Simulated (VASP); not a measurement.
# How a change of volume changes CdS (F-43m), part 2 of 2

Strain engineering needs slopes: what does a change of volume do to the lattice and the band edges of CdS?

VASP 6.6.1, plane waves and PAW; the level of theory is named at each step.

So far: The structure; Relax the crystal, LDA; Relax at fixed volume, LDA; Band edges, HSE06.

### Step 5. The table

Hybrid runs start from orbitals of a short LDA run, not shown.

Runs beyond LDA use the data sets made with LDA; this shifts their levels slightly, and their total energies have another zero.

The other members went through these steps as far as the tables show, with the same cutoff and, step by step, the same mesh; 26 runs are not shown. The session took 4.4 core hours (wall time by ranks) on a shared machine.

```
volume over the relaxed volume  volume (Å³/atom)  pressure (GPa)  energy above the unstrained row (meV/atom)  gap on the mesh, LDA (eV)
                         0.940            22.544           4.890                                      22.381                      1.094
                         0.955            22.904           3.511                                      12.528                      1.062
                         0.970            23.263           2.243                                       5.691                      1.029
                         0.985            23.623           1.079                                       1.569                      0.997
                             1            23.983           0.007                                       0.000                      0.965
                         1.015            24.343          -0.976                                       0.713                      0.933
                         1.030            24.702          -1.880                                       3.554                      0.901
                         1.045            25.062          -2.712                                       8.328                      0.870
                         1.060            25.422          -3.477                                      14.923                      0.838
```

A cubic of the pressure in ln(V/V₀) through all rows has the slope −B at V₀: B = 68 GPa, and its curvature gives B′ = 4.6.

Band edges at HSE06, counted from the valence-band top at Γ, with one row partly withheld:

```
volume over the relaxed volume  gap (eV)  conduction band at Γ (eV)  Δ or X valley along z (eV)  L valley along [111] (eV)  second valence level below the top (eV)  third valence level below the top (eV)
                         0.940     2.421                      2.421                       4.292                      4.272                                    0.000                                   0.000
                         0.955     2.385                      2.385                       4.324                      4.252                                    0.000                                   0.000
                         0.970     2.349                      2.349                       4.354                      4.231                                    0.000                                   0.000
                         0.985         ?                          ?                       4.382                      4.209                                    0.000                                   0.000
                             1     2.276                      2.276                       4.410                      4.186                                    0.000                                   0.000
                         1.015     2.239                      2.240                       4.435                      4.163                                    0.000                                   0.000
                         1.030     2.203                      2.203                       4.459                      4.138                                    0.000                                   0.000
                         1.045     2.166                      2.166                       4.482                      4.113                                    0.000                                   0.000
                         1.060     2.129                      2.130                       4.504                      4.087                                    0.000                                   0.000
```

Conduction masses, in electron masses (the axis is [001]):

```
volume over the relaxed volume  conduction mass at Γ, along the axis
                         0.940                                 0.176
                         0.955                                 0.174
                         0.970                                 0.174
                         0.985                                 0.173
                             1                                 0.172
                         1.015                                 0.169
                         1.030                                 0.168
                         1.045                                 0.167
                         1.060                                 0.166
```

### Step 6. Working out the slope

The quantity to fit is the conduction level at Γ above the mean of the three top valence levels at HSE06: 2.421, 2.385, 2.349, 2.276, 2.240, 2.203, 2.166, 2.130 eV in the rows shown.

A least-squares parabola through the 8 rows shown, with u the logarithm of the volume ratio: E = − 1.339 u² − 2.433 u + 2.276 (eV), r.m.s. residual 5.4e-5 eV.

For the withheld row, u = -0.01511, the fit gives 2.3125 eV.

### Step 7. Checking the prediction

The calculation gives 2.3124 eV, so the prediction is 0.0001 eV too high.

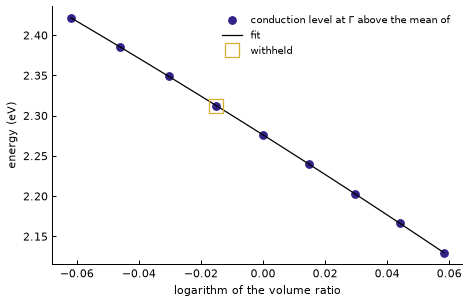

The rows, the fit and the withheld row.

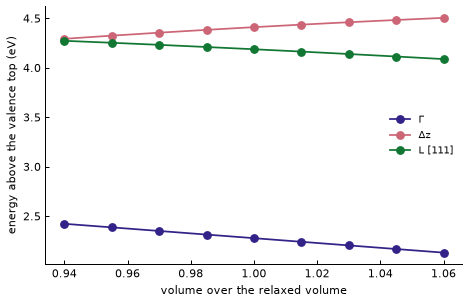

Conduction valleys at HSE06.

### Step 8. Outcome

| Property | Result |
| --- | --- |
| bulk modulus | 68 GPa |
| gap of the unstrained cell, HSE06 | 2.28 eV |
| dE/d ln V of the conduction level at Γ above the mean of the three top valence levels, HSE06 | -2.43 eV |
| error of the predicted row | 0.1 meV |

What this shows: The slope of the energy gives 0.18 GPa at the relaxed volume where the pressure column has 0.01 GPa, a mark of the finite basis. At HSE06 the lowest conduction valley is Γ throughout, and the gap runs between 2.13 and 2.42 eV. Hole masses are left out throughout, since the top bands are degenerate or cross in many series; of conduction masses, those of the Γ, L and (for Si and Ge under (001) strain) Δ valleys are kept where they change by under an eighth between rows. HSE06 ran on a coarser mesh than the semilocal levels. Spin-orbit coupling is left out at HSE06, so the valence splittings there lack it. Δ or X levels are the lowest on their line, refined by a parabola unless they lie at X; the gap is read from all points sampled and can differ from the lowest valley by some meV, or by tens of meV where strain moves the valence top off Γ. Temperature, zero-point motion and excitons are left out.

Wall times in the study that this comes from, which may hold more runs than are used here (VASP, CdS, 2 atoms, cutoff 450 eV), on shared hosts:

| run | level | k-mesh | hardware | runs | wall time |
| --- | --- | --- | --- | --- | --- |
| cell relaxation | LDA | 9×9×9 | 16 MPI ranks of Intel Xeon Platinum 8259CL at 2.50GHz (Skylake/Cascade Lake) | 2 | 9.2 to 12 s each |
| relaxation of atoms | LDA | 9×9×9 | 4 MPI ranks of Intel Xeon Platinum 8259CL at 2.50GHz (Skylake/Cascade Lake) | 9 | 7.8 to 12 s each |
| SCF | LDA | 5×5×5 | 4 MPI ranks of Intel Xeon Platinum 8259CL at 2.50GHz (Skylake/Cascade Lake) | 9 | 4.2 to 5.4 s each |
| SCF and bands | HSE06 | 5×5×5 | 4 MPI ranks of Intel Xeon Platinum 8259CL at 2.50GHz (Skylake/Cascade Lake) | 9 | 4.4 to 7.4 min each |

[Lines on the potential files, build, host, timing and source positions are cut from VASP's logs without a mark.]

[Logs are printed without paths, hosts, clocks, repeated set-up lines and the standing remarks that a program may print on its own settings, such as how far it seeks lower states.]

[Hosts, paths, dates, database ids (printed as entryN), source tags and the programs' standing remarks are cut or masked in the printed files.]

[In band tables of VASP the shares of atoms and orbitals are scaled to a sum of 1 inside the atoms' spheres.]
